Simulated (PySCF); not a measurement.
# C6H9FO: excited-state calculation

- system: C6H9FO, SMILES FC[C@@H]1CC[C@@H]2O[C@H]12
- method: TDDFT PBE0/def2-SVPD, vertical, gas phase, core orbitals frozen in the response (PySCF 2.14.0)

The geometry comes from this level: GFN2-xTB. It belongs to a series of runs on one base structure; here: PBE0/def2-SVPD; 3 states; damp 0.2.

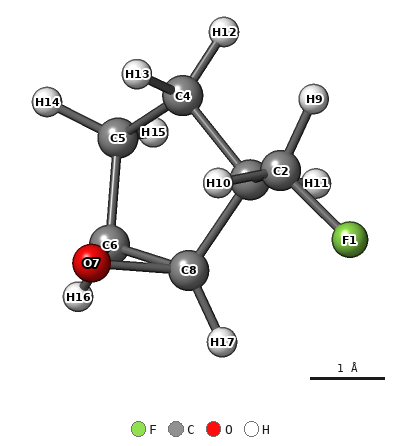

Figure 1. The structure as given in the input (ball-and-stick view, seen at a tilt; atoms are numbered from 1 in the order of the input). Bond lengths as drawn: C–C 1.46 to 1.54 Å, C–F 1.37 Å, C–H 1.08 to 1.10 Å and C–O 1.40 Å.

### The input
```
{"job": {"kind": "uv", "xc": "PBE0", "basis": "def2-SVPD", "nstates": 3, "ntriplets": 2, "tda": false, "scf": {"damp": 0.2}}, "charge": 0, "multiplicity": 1}
F     -2.946166    -0.713425     0.053490
C     -2.028026     0.280118    -0.187897
C     -0.682210    -0.083974     0.425072
C      0.326667     1.076726     0.344477
C      1.713696     0.420063     0.279496
C      1.446432    -0.899001    -0.415374
O      0.605316    -0.814910    -1.530765
C      0.020236    -1.207359    -0.320417
H     -2.432349     1.195831     0.256558
H     -1.946987     0.385759    -1.274130
H     -0.839363    -0.400397     1.461266
H      0.232612     1.760529     1.185402
H      0.148864     1.632389    -0.576759
H      2.431587     1.035088    -0.260598
H      2.103520     0.216947     1.278057
H      2.216345    -1.659356    -0.451121
H     -0.377171    -2.212998    -0.276669
```

The first line tells a small driver script what to run in PySCF; the rest is the geometry in Å.

Command:
```bash
OMP_NUM_THREADS=1 python <driver script> task.json out
```

### The program's output
```
final grid: 138408 points
cycle   1  E = -408.2766798276  dE =  1.240e+00  |g| = 6.434e-01  |ddm| = 6.336e+00
cycle   2  E = -408.1709301544  dE =  1.057e-01  |g| = 1.008e+00  |ddm| = 2.163e+00
cycle   3  E = -408.3569336405  dE = -1.860e-01  |g| = 1.004e-01  |ddm| = 1.371e+00
cycle   4  E = -408.3585339912  dE = -1.600e-03  |g| = 4.989e-02  |ddm| = 2.212e-01
cycle   5  E = -408.3590314138  dE = -4.974e-04  |g| = 8.631e-03  |ddm| = 8.914e-02
cycle   6  E = -408.3590413466  dE = -9.933e-06  |g| = 4.054e-03  |ddm| = 1.704e-02
cycle   7  E = -408.3590446743  dE = -3.328e-06  |g| = 3.821e-04  |ddm| = 6.564e-03
cycle   8  E = -408.3590447027  dE = -2.838e-08  |g| = 1.568e-04  |ddm| = 1.283e-03
cycle   9  E = -408.3590447083  dE = -5.590e-09  |g| = 3.409e-05  |ddm| = 3.248e-04
cycle  10  E = -408.3590447086  dE = -2.757e-10  |g| = 6.613e-06  |ddm| = 9.626e-05
converged SCF energy = -408.3590447086

Static polarisability (au): isotropic 69.222, principal 60.522 68.287 78.857

Singlet excitations
state   eV       nm        f      main configurations
  1   7.4564    166.3   0.00625   H->L 0.95
  2   7.8182    158.6   0.01184   H->L+1 0.92
  3   8.0099    154.8   0.01106   H->L+2 0.89

Triplet excitations (Tamm-Dancoff, eV): 7.3065 7.5900
```

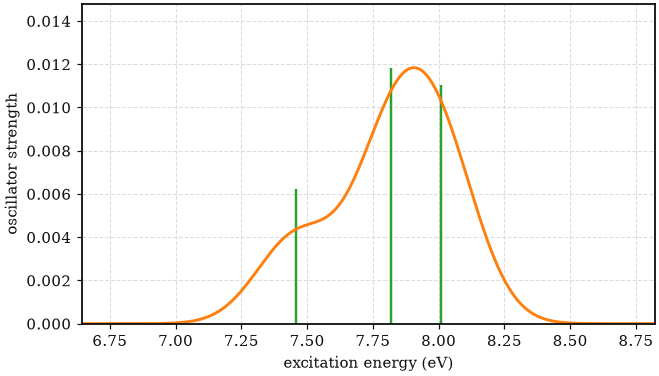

Figure 2. Computed excitations as sticks (degenerate states added up, dark ones marked on the axis), with a Gaussian envelope of 0.35 eV full width at half maximum, scaled to the tallest. Of the 3 states the lowest lies at 7.46 eV (f = 0.006); the strongest line is at 7.82 eV, or 159 nm (f = 0.012).

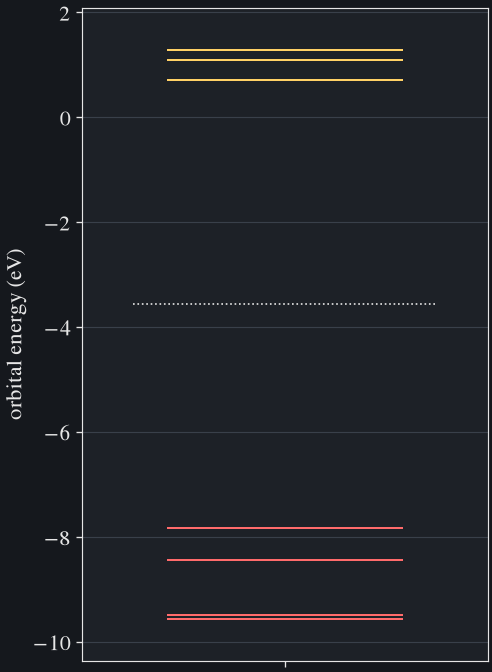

Figure 3. Orbital energies near the frontier; the dotted line parts filled from empty levels, and levels within 0.02 eV of each other stand side by side. Highest filled −7.82 eV, lowest empty 0.72 eV, 8.54 eV apart.

### Results in brief

```json
{"quantity": "outcome", "value": "converged"}
{"quantity": "total energy", "value": "−408.359045 hartree"}
{"quantity": "HOMO", "value": "−7.82 eV"}
{"quantity": "LUMO", "value": "0.72 eV"}
{"quantity": "dipole moment", "value": "2.62 D"}
{"quantity": "mean polarisability", "value": "69.22 a.u."}
{"quantity": "lowest singlet excitation", "value": "7.46 eV"}
{"quantity": "hardware", "value": "1 CPU thread, shared host"}
{"quantity": "wall time", "value": "1.8 min"}
{"quantity": "peak memory", "value": "0.94 GiB"}
```

### Notes

Settings chosen away from the usual ones: PBE0/def2-SVPD; 3 states; damp 0.2.
